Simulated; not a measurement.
## BiAs (model cell, started as NiAs type): following an unstable mode

Which phase does BiAs (model cell, started as NiAs type) fall into along its unstable mode, and how much energy does it gain?

Method: DFT PBE, scalar-relativistic, plane waves, PAW.

The structure was built from a prototype and need not be the compound's stable phase.

## Step 1: The structure

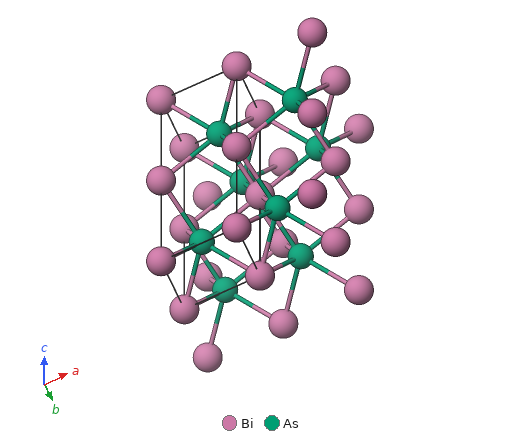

The starting structure, seen from a free direction (bismuth pink, arsenic teal). 2×2×1 cells are drawn. Bonds to atoms that aren't drawn are left out. Some periodic images of atoms are drawn too.

## Step 2: Response at finite wavevector

The cell comes from relaxations at this level that are not shown. Stability and thermal properties need the whole zone. Linear response on a 2×2×2 q mesh gives force constants as far as a supercell of that size would.

Input file input.yaml:

```yaml
crystal:
  lattice:
    - [4.1773176012, 0.0, 0.0]
    - [-2.0886588006, 3.6176631623, 0.0]
    - [0.0, 0.0, 7.4141078752]
  atoms:
    - { symbol: Bi, position: [0.0, 0.0, 0.0] }
    - { symbol: Bi, position: [0.0, 0.0, 0.5] }
    - { symbol: As, position: [0.3333333333, 0.6666666667, 0.25] }
    - { symbol: As, position: [0.6666666667, 0.3333333333, 0.75] }
kpoints:
  mp_grid: { grid: [12, 12, 6] }
hamiltonian:
  xc: pbe
scf:
  occupations: { method: methfessel_paxton, width: 0.2 }
output:
  eigenvalues: true
phonons:
  method: dfpt
  qmesh: [2, 2, 2]
  temperatures: { t_max: 1000, t_step: 50 }
  qpath:
    path:
      - [[0.0, 0.0, 0.0], [0.5, 0.0, 0.0], [0.33333333, 0.33333333, 0.0], [0.0, 0.0, 0.0], [0.0, 0.0, 0.5], [0.5, 0.0, 0.5], [0.33333333, 0.33333333, 0.5], [0.0, 0.0, 0.5]]
      - [[0.5, 0.0, 0.5], [0.5, 0.0, 0.0]]
      - [[0.33333333, 0.33333333, 0.5], [0.33333333, 0.33333333, 0.0]]
    npoints: 10
```

Started as:

```console
$ dft run input.yaml --threads 4 --pin off --max-ram 7168MiB --backend cpu --events-out ev --progress --plain --runs-dir out
```

Numbers of over 12 decimals in the logs are rounded to 6 here.

The log of the run:

```text
Warning: phonons: the dynamical matrix that this run interpolates holds no multipole term above the dipole-dipole one, and a site of this crystal is no centre of inversion, so its interpolated transverse optical and acoustic branches and sound speeds can stay off near Gamma, and the density of states and the thermodynamics with them. What a run solves at a wave vector of phonons.qpoints, Gamma apart, where the deck admits one, is free of this, and under fd what a larger phonons.supercell samples
Engine: dft, aarch64-unknown-linux-gnu
Pseudopotentials: kind: paw
Pseudopotential: Bi, paw, valence charge 15, recommended cutoff 420 eV (normal), Bi.paw
Pseudopotential: As, paw, valence charge 15, recommended cutoff 420 eV (normal), As.paw
Functional definition: PBE
  parameter kappa = 0.804
  parameter beta = 0.066725
  exchange = pbe_x(kappa = kappa, mu = beta*pi^2/3)
  correlation = pbe_c(beta = beta)
Crystal: 4 atoms, lattice volume = 112.043 Å³
Basis set: ecut = 420 eV, 2143 PW (Γ), exchange–correlation on 60×60×100 points (8 copies of the dense FFT grid, shifted against one another)
Bands: 36, of which v1, the nominal top of the filled ones, is band 30 counted from 1 (29 counted from 0)
Symmetry: 24 space group operations
k-points: 76 of 864
Non-local potential: Bi, projectors of the file, l = 0: 2, l = 1: 2, l = 2: 2, l = 3: 2
Non-local potential: As, projectors of the file, l = 0: 2, l = 1: 2, l = 2: 3, l = 3: 1
PAW form: soft (Blöchl's): semilocal exchange-correlation on the pseudo side does not see the compensation charge
PAW one-centre angular grid: Bi, 590 points (default); XC on 64 Gauss nodes
PAW one-centre angular grid: As, 590 points (default); XC on 64 Gauss nodes
Initial density: superposition of atomic densities (neutral atoms: chi_scale 0, normalization atom), corrected by the library's trained network
Initial wavefunctions: pseudopotential atomic-orbital guess
Functional: x = pbe(κ = 0.804, μ = 0.219515), c = pbe(β = 0.066725)
SCF iter   1: F=—  HF=-34505.044584 eV  |F-HF|=—  |Δ(HF+E_count)|=         —  Δρ=1.12e-3  dr2=1.73e-3  ethr=1.77e-3  ⟨swp⟩=6.3  Hψ=10678  notcnv=0
preconditioner: auto → LDOS  [metal: Δε(μ)=0.018 eV  Ē_g=8.356 eV  σ=0.200 eV  W_gap=0.08  n_scr=34 (ndim 8)  ℏωp=15.7 eV  f_vac=0.011  D(μ)=1.78/eV (n_scr^D=4)  β→1.0]
SCF iter   2: F=—  HF=-34505.043757 eV  |F-HF|=—  |Δ(HF+E_count)|=   8.27e-4  S|Δr|=    0.00e0  Δρ=6.76e-4  dr2=4.54e-4  ethr=2.88e-6  ⟨swp⟩=2.2  Hψ=5645  notcnv=0
SCF iter   3: F=—  HF=-34505.043584 eV  |F-HF|=—  |Δ(HF+E_count)|=   1.73e-4  S|Δr|=    0.00e0  Δρ=1.08e-4  dr2=1.24e-5  ethr=7.56e-7  ⟨swp⟩=2.4  Hψ=4920  notcnv=0
SCF iter   4: F=—  HF=-34505.043577 eV  |F-HF|=—  |Δ(HF+E_count)|=   6.97e-6  S|Δr|=    0.00e0  Δρ=2.18e-5  dr2=8.75e-7  ethr=2.07e-8  ⟨swp⟩=2.0  Hψ=4951  notcnv=0
SCF iter   5: F=—  HF=-34505.043583 eV  |F-HF|=—  |Δ(HF+E_count)|=   5.19e-6  S|Δr|=    0.00e0  Δρ=7.93e-6  dr2=9.82e-8  ethr=1.46e-9  ⟨swp⟩=2.0  Hψ=4947  notcnv=0
SCF iter   6: F=—  HF=-34505.043583 eV  |F-HF|=—  |Δ(HF+E_count)|=   4.94e-8  S|Δr|=    0.00e0  Δρ=2.54e-6  dr2=6.57e-9  ethr=1.64e-10  ⟨swp⟩=2.0  Hψ=4948  notcnv=0
SCF iter   7: F=—  HF=-34505.043583 eV  |F-HF|=—  |Δ(HF+E_count)|=   3.79e-9  S|Δr|=    0.00e0  Δρ=4.76e-7  dr2=1.97e-10  ethr=1.09e-11  ⟨swp⟩=2.0  Hψ=4954  notcnv=0
SCF iter   8: F=-34505.043583 eV  HF=-34505.043583 eV  |F-HF|=7.28e-12  |Δ(HF+E_count)|=  7.28e-12  S|Δr|=    0.00e0  Δρ=5.34e-8  dr2=4.21e-12  ethr=1.00e-12  ⟨swp⟩=7.6  Hψ=15697  notcnv=0
SCF 1 converged in 8 iterations: F = -34505.043583 eV  dr2 = 4.21e-12
  greatest PAW one-centre occupation: 0.999 electrons in one spin orbital (limit 2), on the As atom at site 3 (counted from 0), in its partial waves of l = 2
Initial density: read from a saved state, or passed on in memory by an earlier SCF of this step, an earlier step, the calling program or the single point that the run made first
iter 1 solved again at ethr=1.11e-7 eV; its pass at ethr=3.10e-3 eV (dr2=6.68e-5 eV) is discarded
SCF iter   1: F=—  HF=-34505.043592 eV  |F-HF|=—  |Δ(HF+E_count)|=         —  Δρ=7.71e-7  dr2=4.03e-10  ethr=1.11e-7  ⟨swp⟩=3.2  Hψ=18175  notcnv=0
eigensolver tolerance schedule: the retry pair's looser diagonalisation over-reported the residual by 165623.72 of it (diagonalisation noise at an unbounded share of the residual, at the tolerance the schedule requests for it); recorded, not acted on — ethr = c·dr2/N_el stays at c = 1.0e-1
preconditioner: auto → LDOS  [metal: Δε(μ)=0.020 eV  Ē_g=8.356 eV  σ=0.200 eV  W_gap=0.08  n_scr=34 (ndim 8)  ℏωp=15.7 eV  f_vac=0.012  D(μ)=1.79/eV (n_scr^D=4)  β→1.0]
SCF iter   2: F=—  HF=-34505.043583 eV  |F-HF|=—  |Δ(HF+E_count)|=   9.41e-6  S|Δr|=    0.00e0  Δρ=1.19e-6  dr2=1.65e-9  ethr=1.00e-12  ⟨swp⟩=4.5  Hψ=8783  notcnv=0
SCF iter   3: F=—  HF=-34505.043583 eV  |F-HF|=—  |Δ(HF+E_count)|=   1.63e-9  S|Δr|=    0.00e0  Δρ=5.41e-7  dr2=2.04e-10  ethr=1.00e-12  ⟨swp⟩=2.0  Hψ=5021  notcnv=0
SCF iter   4: F=—  HF=-34505.043583 eV  |F-HF|=—  |Δ(HF+E_count)|=  1.38e-10  S|Δr|=    0.00e0  Δρ=3.09e-7  dr2=6.87e-11  ethr=1.00e-12  ⟨swp⟩=1.0  Hψ=2736  notcnv=0
SCF iter   5: F=—  HF=-34505.043583 eV  |F-HF|=—  |Δ(HF+E_count)|=  3.64e-11  S|Δr|=    0.00e0  Δρ=1.58e-7  dr2=1.76e-11  ethr=1.00e-12  ⟨swp⟩=1.0  Hψ=2736  notcnv=0
SCF iter   6: F=—  HF=-34505.043583 eV  |F-HF|=—  |Δ(HF+E_count)|=  1.46e-11  S|Δr|=    0.00e0  Δρ=1.15e-7  dr2=9.73e-12  ethr=1.00e-12  ⟨swp⟩=3.1  Hψ=7671  notcnv=0
SCF iter   7: F=-34505.043583 eV  HF=-34505.043583 eV  |F-HF|=7.28e-12  |Δ(HF+E_count)|=    0.00e0  S|Δr|=    0.00e0  Δρ=5.80e-8  dr2=2.38e-12  ethr=1.00e-12  ⟨swp⟩=2.0  Hψ=5329  notcnv=0
SCF 2 converged in 7 iterations: F = -34505.043583 eV  dr2 = 2.38e-12
phonons: the bands overlap, so this run is a metal and interpolates without the dipole-dipole term. If the crystal is really an insulator or semiconductor, its LO-TO splitting is missing
NSCF: frozen V_eff on 76 k-points
NSCF: frozen V_eff on 242 k-points
DFPT response loops at q = (0, 0, 0) (fractional): preconditioner auto → Kerker (q_TF=auto, 2.459 Å⁻¹) (partly filled bands, converged f_vac=0.012); β = 1.00, the filter's whole step (`scf.mixing.beta` (0.50) is not read by the response loops under this deck's `scf.mixing.preconditioner`; to damp them name `kerker` or `kerker_dos`, under which they read `scf.mixing.beta`, and type it under 1.00, their step now; both keys bind the ground state too); Broyden in place of MSR1
NSCF: frozen V_eff on 484 k-points
DFPT response loops at q = (0, 0, -0.5) (fractional): mixed as the last ones told, above
NSCF: frozen V_eff on 484 k-points
DFPT response loops at q = (0, -0.5, 0) (fractional): mixed as the last ones told, above
NSCF: frozen V_eff on 484 k-points
DFPT response loops at q = (0, -0.5, -0.5) (fractional): mixed as the last ones told, above
SCF converged after 8 iterations
Stability not checked: this state was not tested for a lower state beside it, because cold or Methfessel-Paxton smearing, or corrected tetrahedra, fill the levels in a way that the test cannot read (fill_not_monotonic; see scf.lower_state_search)
Free energy (F): -34505.043583 eV
Harris-Foulkes:  -34505.043583 eV  (|F-HF|=7.28e-12)
Internal energy: -34505.040586 eV  (E = F + TS)
E sigma→0 (E₀):  -34505.042833 eV
Entropy (-TS):   -0.002996 eV (-0.749 meV/atom)
Fermi energy:    10.095159 eV
--- Per-component energies (eV) ---
  E_band       = -674.208203
  E_kinetic    = 807.120202
  E_local      = -6490.644769  (includes V_loc(G=0)·N_el)
  E_nonlocal   = -220.099583
  E_hartree    = 2891.003301
  E_xc         = -460.966640
  E_vxc        = -446.646235  (∫ρ·V_xc dr)
  E_paw        = -24995.058689  (= ΣΔE_a)
  E_vpaw       = -105.943458  (= ΣTr[D̂ρ^β])
  E_aug_tail   = -0.000873  (compensation charges beyond the density's cutoff)
  E_ewald      = -6036.393534
  E_smearing   = -0.002996  (= −TS)
  E_closure    = 0.000000  (closes the sum)
  Σ components = -34505.043583   (vs F -34505.043583, Δ=0.00e0)
--- Band table (eV; the first three rows and the last of 76) ---
  k-point 0: bands = [... 26 lower, 8.6592, 9.7892, 9.7892, 9.7982, 10.7630, 11.5749, 11.5749, 12.5973, ... 2 higher]
  k-point 1: bands = [... 26 lower, 8.7182, 9.5443, 9.6860, 9.6860, 11.0896, 11.6436, 11.6436, 12.5148, ... 2 higher]
  k-point 2: bands = [... 26 lower, 8.8875, 9.1301, 9.4353, 9.4353, 11.7207, 11.8199, 11.8199, 12.3085, ... 2 higher]
  k-point 75: bands = [... 26 lower, 7.4656, 7.4656, 9.0113, 9.0113, 9.6561, 9.6561, 13.9091, 13.9091, ... 2 higher]
--- Phonons (Γ-DFPT): 4 representative perturbations + reference (Σ response iterations 12) ---
  ASR residual: 5.829e-5 → 0.000e0 eV/Å²; symmetrization residual: 1.760e-5 eV/Å²
  ASR residual per site (eV/Å²): 5.57e-5 5.57e-5 5.83e-5 5.83e-5
  Γ frequencies (cm⁻¹): -113.16 0.00 0.00 0.00 37.97 37.97 85.20 85.20 114.71 125.57 125.57 149.83
--- Phonons (arbitrary-q DFPT): 4 irreducible q on the 2×2×2 mesh ---
  q = [0.0000, 0.0000, 0.0000] (star 1, of the zone-centre solve; hermiticity 5.54e-6, symmetrization 1.74e-11): -113.16 -0.00 -0.00 0.00 37.97 37.97 85.20 85.20 114.71 125.57 125.57 149.83
  q = [0.0000, 0.0000, -0.5000] (star 1, 4 solved perturbations in 590 linear systems a pass and spin channel, the states on 242 of 864 k-point pairs; hermiticity 4.30e-6, symmetrization 5.17e-11): 35.70 35.70 35.70 35.70 79.96 79.96 117.25 117.25 117.25 117.25 135.87 135.87
  q = [0.0000, -0.5000, 0.0000] (star 3, 6 solved perturbations in 1242 linear systems a pass and spin channel, the states on 242 of 864 k-point pairs; hermiticity 6.63e-6, symmetrization 2.74e-13): -85.32 17.40 25.01 55.60 60.09 61.06 86.26 91.86 115.53 123.27 131.31 137.08
  q = [0.0000, -0.5000, -0.5000] (star 3, 6 solved perturbations in 1242 linear systems a pass and spin channel, the states on 242 of 864 k-point pairs; hermiticity 7.10e-6, symmetrization 1.97e-13): 45.29 45.29 50.62 50.62 70.07 70.07 112.17 112.17 113.69 113.69 130.31 130.31
  sum rule: each row above includes the acoustic sum rule's correction from the zone centre's row sums; it moved no ω² by more than (0.46 cm⁻¹)²
  mesh force constants: q→R imaginary residual 2.26e-17; ASR residual 5.829e-5 → 0.000e0 eV/Å²; symmetrization residual 4.441e-15 eV/Å²
  interpolated dispersion: 93 rows × 12 modes
  density of states and harmonic sums: on the 18×18×10 q-mesh, interpolated from the force constants of a 2×2×2 supercell (no non-analytic term)
  largest difference from the sums on the solved wave vectors: F 8.90e-2 eV, S 1.26e-4 and C_V 4.01e-5 eV/K
  zero-point energy: 0.059985 eV/cell   skipped modes (ω ≤ 0): 102, of them read as no rigid motion or as one in doubt: 99 (4.395e-1 modes/cell left out, lowest -113.16 cm⁻¹)   left out of the sums: 3.67e-2 of the cell's modes: C_V's classical limit lies that fraction below 3 k_B per atom; for a crystal, a wire or a layer, F and S can be off by more, and a phonons.interpolated_qmesh denser along its periods is the remedy for the sampling
```

It took 6.2 min on 4 threads of Arm Neoverse V2, shared host; peak memory 2.6 GiB; 24 min of CPU time.

This step gave:

```yaml
volume_per_atom: 28.01 Å³
gap_on_the_k_mesh: 0 eV
sum_rule_residual_before_enforcement: 5.83e-5 eV/Å²
lowest_frequency_on_the_path: -113.2 cm⁻¹
point_group: 6/mmm
highest_frequency_on_the_path_or_at_a_solved_wavevector: 159.4 cm⁻¹
highest_optical_mode_at_the_zone_centre_no_lo_to_term: 149.8 cm⁻¹
lowest_optical_zone_centre_mode: -113.2 cm⁻¹
lowest_mode_on_the_q_mesh_acoustic_modes_at_gamma_apart: -113.2 cm⁻¹
```

Frequencies (cm⁻¹) solved at each irreducible wavevector; negative means imaginary. Frequencies by wavevector, by row:

| q in reciprocal lattice units | star | mode 1 | mode 2 | mode 3 | mode 4 | mode 10 | mode 11 | mode 12 |
| --- | --- | --- | --- | --- | --- | --- | --- | --- |
| 0 0 0 | 1 | -113.2 | 0 | 0 | 0 | 125.6 | 125.6 | 149.8 |
| 0 0 -0.5 | 1 | 35.7 | 35.7 | 35.7 | 35.7 | 117.2 | 135.9 | 135.9 |
| 0 -0.5 0 | 3 | -85.3 | 17.4 | 25 | 55.6 | 123.3 | 131.3 | 137.1 |
| 0 -0.5 -0.5 | 3 | 45.3 | 45.3 | 50.6 | 50.6 | 113.7 | 130.3 | 130.3 |

Interpolated from a 2×2×2 q mesh, rough between the solved points. Phonon branches along the path, in cm⁻¹:

| point | branch 1 | branch 2 | branch 3 | branch 4 | branch 9 | branch 10 | branch 11 | branch 12 |
| --- | --- | --- | --- | --- | --- | --- | --- | --- |
| Γ | -113 | 0 | 0 | 0 | 115 | 126 | 126 | 150 |
| M | -85 | 17 | 25 | 56 | 116 | 123 | 131 | 137 |
| K | 35 | 35 | 39 | 62 | 114 | 116 | 116 | 121 |
| Γ | -113 | 0 | 0 | 0 | 115 | 126 | 126 | 150 |
| A | 36 | 36 | 36 | 36 | 117 | 117 | 136 | 136 |
| L | 45 | 45 | 51 | 51 | 114 | 114 | 130 | 130 |
| H | 45 | 45 | 54 | 54 | 123 | 123 | 124 | 124 |
| A | 36 | 36 | 36 | 36 | 117 | 117 | 136 | 136 |
| jump to L | 45 | 45 | 51 | 51 | 114 | 114 | 130 | 130 |
| M | -85 | 17 | 25 | 56 | 116 | 123 | 131 | 137 |
| jump to H | 45 | 45 | 54 | 54 | 123 | 123 | 124 | 124 |
| K | 35 | 35 | 39 | 62 | 114 | 116 | 116 | 121 |

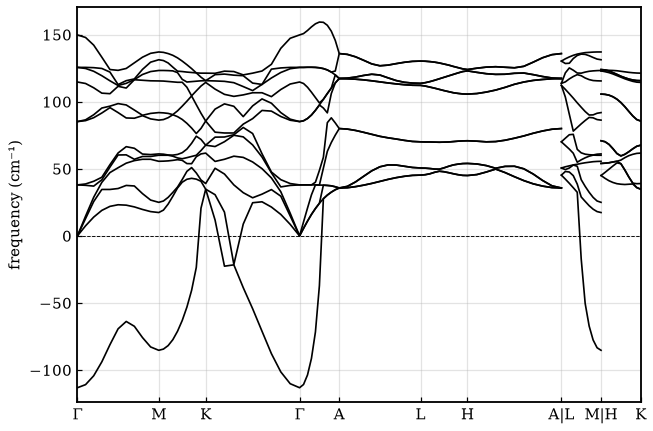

Phonon branches along the path.

Symmetry leaves 4 wavevectors to solve. The lowest mode among them, the acoustic zeros apart, lies at Γ and is imaginary, 113.2i cm⁻¹, so the energy falls along it.

## Step 3: The mode frozen in, largest atomic shift 0 Å

The mode followed lies at q = (0, -0.5, 0) with frequency 85.3i cm⁻¹, one of the unstable modes though not the softest. At small amplitude the distorted cell has space group no. 62 by a symmetry search on the positions. The undistorted cell that holds it gives the zero of energy on the same k mesh.

System of this step: BiAs (model cell, started as NiAs type). It takes space group P6_3/mmc (No. 194, hexagonal). The conventional cell has a = 4.177 Å, b = 4.177 Å, c = 7.414 Å, α = 90.00°, β = 90.00°, γ = 120.00°. Bi has 6 As at 3.04 Å nearest. Nearest to As lie 6 Bi at 3.04 Å. Farther neighbours are not listed.

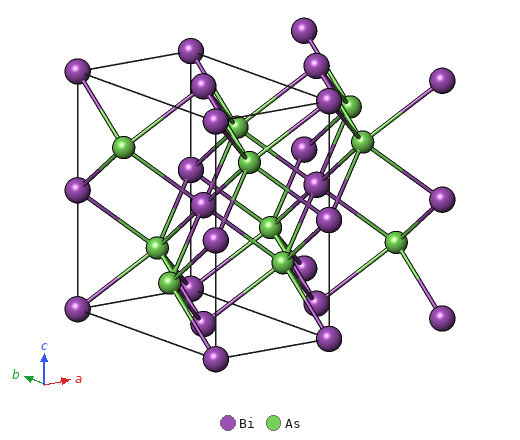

The cell of this step (bismuth purple, arsenic green). 2×1×1 cells are drawn. Some periodic images of atoms are drawn too.

Input file input.yaml:

```yaml
crystal:
  lattice:
    - [4.1773176012, 0.0, 0.0]
    - [0.0, 7.2353263246, 0.0]
    - [0.0, 0.0, 7.4141078752]
  atoms:
    - { symbol: Bi, position: [0.0, 0.0, 0.0] }
    - { symbol: Bi, position: [0.5, 0.5, 0.0] }
    - { symbol: Bi, position: [0.0, 0.0, 0.5] }
    - { symbol: Bi, position: [0.5, 0.5, 0.5] }
    - { symbol: As, position: [0.0, 0.3333333333, 0.25] }
    - { symbol: As, position: [0.5, 0.8333333333, 0.25] }
    - { symbol: As, position: [0.5, 0.1666666667, 0.75] }
    - { symbol: As, position: [1.0, 0.6666666667, 0.75] }
kpoints:
  mp_grid: { grid: [8, 6, 6] }
hamiltonian:
  xc: pbe
scf:
  occupations: { method: methfessel_paxton, width: 0.2 }
output:
  forces: true
  stress: true
  eigenvalues: true
```

The log of the run:

```text
[...]
Crystal: 8 atoms, lattice volume = 224.086 Å³
Basis set: ecut = 420 eV, 4341 PW (Γ), exchange–correlation on 60×100×100 points (8 copies of the dense FFT grid, shifted against one another)
Bands: 72, of which v1, the nominal top of the filled ones, is band 60 counted from 1 (59 counted from 0)
Symmetry: 16 space group operations
[...]
k-points: 80 of 288
[...]
k-point 0: bands = [... 56 lower, 9.5539, 9.7574, 9.7932, 9.7935, 9.7998, 10.2805, 10.7630, 11.5254, ... 8 higher]
  k-point 1: bands = [... 56 lower, 9.0331, 9.5456, 9.6895, 9.6898, 10.6687, 10.9384, 11.0900, 11.4811, ... 8 higher]
  k-point 2: bands = [... 56 lower, 8.8896, 9.1311, 9.4380, 9.4383, 11.6382, 11.7198, 11.7212, 11.8186, ... 8 higher]
  k-point 79: bands = [... 56 lower, 7.7828, 7.7828, 7.7828, 7.7828, 12.0264, 12.0264, 12.0264, 12.0264, ... 8 higher]
[key lines of the parts left out:]
SCF converged after 8 iterations
Free energy (F): -69010.086365 eV
Fermi energy:    10.110887 eV
P = ⅓ Tr σ = 0.0206 GPa (0.206 kbar)
```

It took 14 s on 4 threads; peak memory 1.2 GiB.

This step gave:

| Property | Result |
| --- | --- |
| pressure | 0.02058 GPa |
| energy from the undistorted cell | 0 meV/atom |

The run ends at a pressure of 0.02 GPa, with forces up to 0.0065 eV/Å.

## Step 4: The mode frozen in, largest atomic shift 0.14 Å

The atoms are moved along the unstable eigenvector, the largest shift by 0.14 Å, with the cell fixed.

Input file input.yaml:

```yaml
crystal:
  lattice:
    - [4.1773176012, 0.0, 0.0]
    - [0.0, 7.2353263246, 0.0]
    - [0.0, 0.0, 7.4141078752]
  atoms:
    - { symbol: Bi, position: [0.0, -0.0056018114, 0.0034900074] }
    - { symbol: Bi, position: [0.5, 0.5056018114, -0.0034900074] }
    - { symbol: Bi, position: [0.0, 0.0056018114, 0.5034900074] }
    - { symbol: Bi, position: [0.5, 0.4943981886, 0.4965099926] }
    - { symbol: As, position: [0.0, 0.3333333333, 0.2688829192] }
    - { symbol: As, position: [0.5, 0.8333333333, 0.2311170808] }
    - { symbol: As, position: [0.5, 0.1666666667, 0.7311170808] }
    - { symbol: As, position: [1.0, 0.6666666667, 0.7688829192] }
kpoints:
  mp_grid: { grid: [8, 6, 6] }
hamiltonian:
  xc: pbe
scf:
  occupations: { method: methfessel_paxton, width: 0.2 }
output:
  forces: true
  stress: true
  eigenvalues: true
  write_density: true
  write_potential: true
  elf: true
  volumetric_format: npy
```

The log of the run:

```text
[...]
Crystal: 8 atoms, lattice volume = 224.086 Å³
Basis set: ecut = 420 eV, 4341 PW (Γ), exchange–correlation on 60×100×100 points (8 copies of the dense FFT grid, shifted against one another)
Bands: 72, of which v1, the nominal top of the filled ones, is band 60 counted from 1 (59 counted from 0)
Symmetry: 8 space group operations
[...]
k-points: 80 of 288
[...]
k-point 0: bands = [... 56 lower, 9.4411, 9.4732, 9.6475, 9.7359, 10.0280, 10.7685, 10.8035, 11.5334, ... 8 higher]
  k-point 1: bands = [... 56 lower, 8.9974, 9.5316, 9.6238, 9.6572, 10.5828, 11.1486, 11.2216, 11.4523, ... 8 higher]
  k-point 2: bands = [... 56 lower, 8.9127, 9.2008, 9.3496, 9.4555, 11.4621, 11.5201, 11.8385, 11.8790, ... 8 higher]
  k-point 79: bands = [... 56 lower, 7.7754, 7.7754, 7.7754, 7.7754, 12.0644, 12.0644, 12.0644, 12.0644, ... 8 higher]
[key lines of the parts left out:]
SCF converged after 6 iterations
Free energy (F): -69010.143438 eV
Fermi energy:    10.163152 eV
P = ⅓ Tr σ = 0.8649 GPa (8.649 kbar)
```

The job ended after 18 s (4 threads; peak memory 1.2 GiB).

This step gave:

| Quantity | Value |
| --- | --- |
| pressure | 0.8649 GPa |
| energy from the undistorted cell | -7.246 meV/atom |

The energy, extrapolated to zero smearing, is -7.25 meV/atom against the undistorted cell.

The run ends at a pressure of 0.86 GPa, with forces up to 0.11 eV/Å.

(Part 1 of 3 ends here.)

[Logs are printed without paths, hosts, clocks, repeated set-up lines and the standing remarks that a program may print on its own settings, such as how far it seeks lower states.]

[Hosts, paths, dates, database ids (printed as entryN), source tags and the programs' standing remarks are cut or masked in the printed files.]
